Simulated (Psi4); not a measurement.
# Run report: BBrF2, geometry relaxation (part 1 of 3)

- system: BBrF2
- method: SVWN-RPA/def2-SVP, RKS (Psi4 1.11)

The geometry comes from this level: PBE0-D4/def2-TZVP.

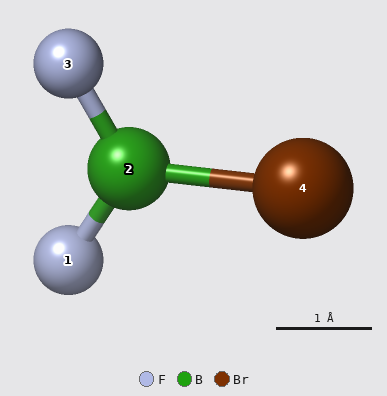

**Figure 1.** The starting structure (ball-and-stick view, seen at a tilt; atoms are numbered from 1 in the order of the input). Bond lengths as drawn: B–Br 1.90 Å and B–F 1.31 Å.

**Input (calc.py)**
```python
import psi4

psi4.set_memory('1600 MB')
psi4.set_num_threads(1)
psi4.set_output_file('bbrf2.out', False)

molecule = psi4.geometry("""
F     -0.215650    -1.366490    -0.109870
B     -0.127940    -0.063330    -0.022770
F     -1.212420     0.659630    -0.144250
Br     1.556010     0.770190     0.276890
units angstrom
symmetry c1
""")

psi4.set_options(dict(basis='def2-SVP', geom_maxiter=60))

energy_value = psi4.optimize('svwn')
print('E =', round(energy_value, 9))
molecule.save_xyz_file('final.xyz', False)
```

Launched with:
```bash
python calc.py
```

**Log**
```
Psi4 1.11 release

gradient() will perform analytic gradient computation.

   => Loading Basis Set <=

    Name: DEF2-SVP
    Role: ORBITAL
    Keyword: BASIS

         ---------------------------------------------------------
                                   SCF
                              RKS Reference
                        1 Threads,   1525 MiB Core
         ---------------------------------------------------------

  ==> Geometry <==

    Molecular point group: c1
    Full point group: C1

    Geometry (in Angstrom), charge = 0, multiplicity = 1:

       Center              X                  Y                   Z               Mass
    ------------   -----------------  -----------------  -----------------  -----------------
         F           -0.952476641687    -1.731202798286    -0.240987565852    18.998403162730
         B           -0.864766641687    -0.428042798286    -0.153887565852    11.009305360000
         F           -1.949246641687     0.294917201714    -0.275367565852    18.998403162730
         BR           0.819183358313     0.405477201714     0.145772434148    78.918337600000

  Running in c1 symmetry.

  Rotational constants: A =      0.34798  B =      0.09353  C =      0.07372 [cm^-1]
  Rotational constants: A =  10432.03148  B =   2804.01604  C =   2209.99385 [MHz]
  Nuclear repulsion =  222.994940053662901

  Charge       = 0
  Multiplicity = 1
  Electrons    = 58
  Nalpha       = 29
  Nbeta        = 29

  ==> Algorithm <==

  SCF Algorithm Type is DF.
  DIIS enabled.
  MOM disabled.
  Fractional occupation disabled.
  Guess Type is SAD.
  Energy threshold   = 1.00e-08
  Density threshold  = 1.00e-08
  Integral threshold = 1.00e-12

  ==> Primary Basis <==

  Basis Set: DEF2-SVP
    Blend: DEF2-SVP
    Number of shells: 30
    Number of basis functions: 74
    Number of Cartesian functions: 80
    Spherical Harmonics?: true
    Max angular momentum: 2

  ==> DFT Potential <==

   => LibXC <=

    Version 7.1.2

   => Composite Functional: SVWN <=

    Slater exchange
    Vosko, Wilk & Nusair (VWN5_RPA)

    Deriv               =              1
    GGA                 =          FALSE
    Meta                =          FALSE

    Exchange Hybrid     =          FALSE
    MP2 Hybrid          =          FALSE

   => Exchange Functionals <=

    1.0000         XC_LDA_X

   => Correlation Functionals <=

    1.0000   XC_LDA_C_VWN_RPA

   => LibXC Density Thresholds  <==

    XC_LDA_C_VWN_RPA:  1.00E-15
    XC_LDA_X:  1.00E-15

   => Molecular Quadrature <=

    Radial Scheme          =       TREUTLER
    Pruning Scheme         =           NONE
    Nuclear Scheme         =       TREUTLER

    Blocking Scheme        =         OCTREE
    BS radius alpha        =              1
    Pruning alpha          =              1
    Radial Points          =             75
    Spherical Points       =            302
    Total Points           =          85987
    Total Blocks           =            710
    Max Points             =            255
    Max Functions          =             72
    Weights Tolerance      =       1.00E-15

   => Loading Basis Set <=

    Name: (DEF2-SVP AUX)
    Role: JKFIT
    Keyword: DF_BASIS_SCF

  ==> Integral Setup <==

  DFHelper Memory: AOs need 0.022 GiB; user supplied 1.084 GiB.
  SCF_SUBTYPE=INCORE selected. In-core MEM_DF algorithm will be used.
  Using in-core AOs.

  ==> MemDFJK: Density-Fitted J/K Matrices <==

    J tasked:                   Yes
    K tasked:                    No
    wK tasked:                   No
    Memory [MiB]:              1110
    Algorithm:                 Core
    Schwarz Cutoff:           1E-12
    Mask sparsity (%):       4.6019
    Fitting Condition:        1E-10

   => Auxiliary Basis Set <=

  Basis Set: (DEF2-SVP AUX)
    Blend: DEF2-UNIVERSAL-JKFIT
    Number of shells: 135
    Number of basis functions: 495
    Number of Cartesian functions: 646
    Spherical Harmonics?: true
    Max angular momentum: 5

  Cached 100.0% of DFT collocation blocks in 0.033 [GiB].

  Minimum eigenvalue in the overlap matrix is 1.4288803303E-02.
  Reciprocal condition number of the overlap matrix is 3.9476472530E-03.
    Using symmetric orthogonalization.

  ==> Pre-Iterations <==

  SCF Guess: Superposition of Atomic Densities via on-the-fly atomic UHF (no occupation information).

   -------------------------
    Irrep   Nso     Nmo
   -------------------------
     A         74      74
   -------------------------
    Total      74      74
   -------------------------

  ==> Iterations <==

                           Total Energy        Delta E     RMS |[F,P]|

   @DF-RKS iter SAD: -2792.88664472481560   -2.79289e+03   0.00000e+00
   @DF-RKS iter   1: -2794.11571382214152   -1.22907e+00   1.98984e-02 ADIIS/DIIS
   @DF-RKS iter   2: -2794.02262814104006    9.30857e-02   2.21607e-02 ADIIS/DIIS
   @DF-RKS iter   3: -2794.46771420684263   -4.45086e-01   2.40430e-03 ADIIS/DIIS
   @DF-RKS iter   4: -2794.48049877353833   -1.27846e-02   6.39182e-04 ADIIS/DIIS
   @DF-RKS iter   5: -2794.48124866618491   -7.49893e-04   1.92217e-04 ADIIS/DIIS
   @DF-RKS iter   6: -2794.48133745572704   -8.87895e-05   5.81486e-05 DIIS
   @DF-RKS iter   7: -2794.48134773533957   -1.02796e-05   1.95304e-06 DIIS
   @DF-RKS iter   8: -2794.48134774397204   -8.63247e-09   2.22238e-07 DIIS
   @DF-RKS iter   9: -2794.48134774406299   -9.09495e-11   2.85966e-08 DIIS
   @DF-RKS iter  10: -2794.48134774406708   -4.09273e-12   8.03148e-09 DIIS
  Energy and wave function converged.

  ==> Post-Iterations <==

   Electrons on quadrature grid:
      Ntotal   =   57.9999984520 ; deviation = -1.548e-06

    Orbital Energies [Eh]
    ---------------------

    Doubly Occupied:

       1A   -480.162113     2A    -61.732318     3A    -55.723667
       4A    -55.721276     5A    -55.720513     6A    -24.152828
       7A    -24.152735     8A     -8.412024     9A     -6.597814
      10A     -6.311204    11A     -6.303355    12A     -6.301061
      13A     -2.535538    14A     -2.533658    15A     -2.531998
      16A     -2.526065    17A     -2.525956    18A     -1.153394
      19A     -1.125054    20A     -0.761640    21A     -0.553735
      22A     -0.522674    23A     -0.484097    24A     -0.483273
      25A     -0.423715    26A     -0.408220    27A     -0.379461
      28A     -0.313112    29A     -0.298955

    Virtual:

      30A     -0.072244    31A     -0.010393    32A      0.075596
      33A      0.106971    34A      0.161975    35A      0.210871
      36A      0.323126    37A      0.326414    38A      0.373871
      39A      0.425835    40A      0.441152    41A      0.443860
      42A      0.514751    43A      0.531208    44A      0.571152
      45A      0.613141    46A      0.877523    47A      0.948663
      48A      0.984770    49A      1.046887    50A      1.068044
      51A      1.120204    52A      1.179656    53A      1.194473
      54A      1.207498    55A      1.291238    56A      1.400075
      57A      1.420967    58A      1.562653    59A      1.705750
      60A      2.898098    61A      2.903173    62A      2.910939
      63A      2.945877    64A      3.035971    65A      3.128867
      66A      3.207558    67A      3.237629    68A      3.295353
      69A      3.318594    70A      3.358265    71A      3.442440
      72A      3.485435    73A      3.643949    74A      3.748410

    Final Occupation by Irrep:
              A
    DOCC [    29 ]
    NA   [    29 ]
    NB   [    29 ]

  @DF-RKS Final Energy: -2794.48134774406708

   => Energetics <=

    Nuclear Repulsion Energy =            222.9949400536629014
    One-Electron Energy =               -4336.8244026356896939
    Two-Electron Energy =                1431.7725238203142908
    DFT Exchange-Correlation Energy =    -112.4244089823540520
    Empirical Dispersion Energy =           0.0000000000000000
    VV10 Nonlocal Energy =                  0.0000000000000000
    Total Energy =                      -2794.4813477440670795

Computation Completed

Properties will be evaluated at   0.000000,   0.000000,   0.000000 [a0]

Properties computed using the SCF density matrix

 Multipole Moments:

 ------------------------------------------------------------------------------------
     Multipole            Electronic (a.u.)      Nuclear  (a.u.)        Total (a.u.)
 ------------------------------------------------------------------------------------

 L = 1.  Multiply by 2.5417464519 to convert [e a0] to [Debye]
 Dipole X            :          3.4070143           -3.3408945            0.0661198
 Dipole Y            :          1.6863801           -1.6536659            0.0327142
 Dipole Z            :          0.6062666           -0.5945056            0.0117609
 Magnitude           :                                                    0.0747019

 ------------------------------------------------------------------------------------

	total time  =          1 seconds =       0.02 minutes

         ------------------------------------------------------------
                                   SCF GRAD
         ------------------------------------------------------------

  ==> Geometry <==

    Molecular point group: c1
    Full point group: C1

    Geometry (in Angstrom), charge = 0, multiplicity = 1:

       Center              X                  Y                   Z               Mass
    ------------   -----------------  -----------------  -----------------  -----------------
         F           -0.952476641687    -1.731202798286    -0.240987565852    18.998403162730
         B           -0.864766641687    -0.428042798286    -0.153887565852    11.009305360000
         F           -1.949246641687     0.294917201714    -0.275367565852    18.998403162730
         BR           0.819183358313     0.405477201714     0.145772434148    78.918337600000

  Nuclear repulsion =  222.994940053662901

  ==> Basis Set <==

  Basis Set: DEF2-SVP
    Blend: DEF2-SVP
    Number of shells: 30
    Number of basis functions: 74
    Number of Cartesian functions: 80
    Spherical Harmonics?: true
    Max angular momentum: 2

  ==> DFJKGrad: Density-Fitted SCF Gradients <==

    Gradient:                    1
    J tasked:                  Yes
    K tasked:                   No
    wK tasked:                  No
    Integrals threads:           1
    Memory [MiB]:             1144
    Schwarz Cutoff:          1E-12
    Fitting Condition:       1E-10

   => Auxiliary Basis Set <=

  Basis Set: (DEF2-SVP AUX)
    Blend: DEF2-UNIVERSAL-JKFIT
    Number of shells: 135
    Number of basis functions: 495
    Number of Cartesian functions: 646
    Spherical Harmonics?: true
    Max angular momentum: 5

   => Molecular Quadrature <=

    Radial Scheme          =       TREUTLER
    Pruning Scheme         =           NONE
    Nuclear Scheme         =       TREUTLER

    Blocking Scheme        =         OCTREE
    BS radius alpha        =              1
    Pruning alpha          =              1
    Radial Points          =             75
    Spherical Points       =            302
    Total Points           =          85987
    Total Blocks           =            710
    Max Points             =            255
    Max Functions          =             72
    Weights Tolerance      =       1.00E-15

  -Total Gradient:
     Atom            X                  Y                   Z
    ------   -----------------  -----------------  -----------------
       1        0.000230413216    -0.003061595463    -0.000138891038
       2       -0.002368884619    -0.001178452290    -0.000422762042
       3       -0.002287442385     0.002049360157    -0.000226135713
       4        0.005007977120     0.002478812595     0.000891393883

	total time  =          0 seconds =       0.00 minutes

    			-----------------------------------------

    			 OPTKING 3.0: for geometry optimizations

    			        with contributions from

    			-----------------------------------------

	                            ===> Fragment 1 <==

	 Z (Atomic Numbers)          Masses                          Geom
	       9.000000            18.998403         -1.79991999 -3.27149916 -0.45540050
	       5.000000            11.009305         -1.63417212 -0.80888366 -0.29080535
	       9.000000            18.998403         -3.68354230  0.55731274 -0.52036928
	      35.000000            78.918338          1.54803219  0.76624086  0.27546998

	 - Coordinate -           - BOHR/RAD -       - ANG/DEG -
	 R(1,2)           =         2.473669           1.309009
	 R(2,3)           =         2.473684           1.309017
	 R(2,4)           =         3.595568           1.902693
	 B(1,2,3)         =         2.080751         119.218268
	 B(1,2,4)         =         2.101218         120.390943
	 B(3,2,4)         =         2.101216         120.390790
	 O(1,2,3,4)       =        -0.000009          -0.000494
	 O(3,2,1,4)       =         0.000009           0.000494
	 O(4,2,1,3)       =        -0.000009          -0.000488
```

The Psi4 run behind this (4 atoms in its input) needed 5.7 s on one thread of Intel Xeon 6975P-C (Granite Rapids). The host was shared with other jobs, which can slow a run.
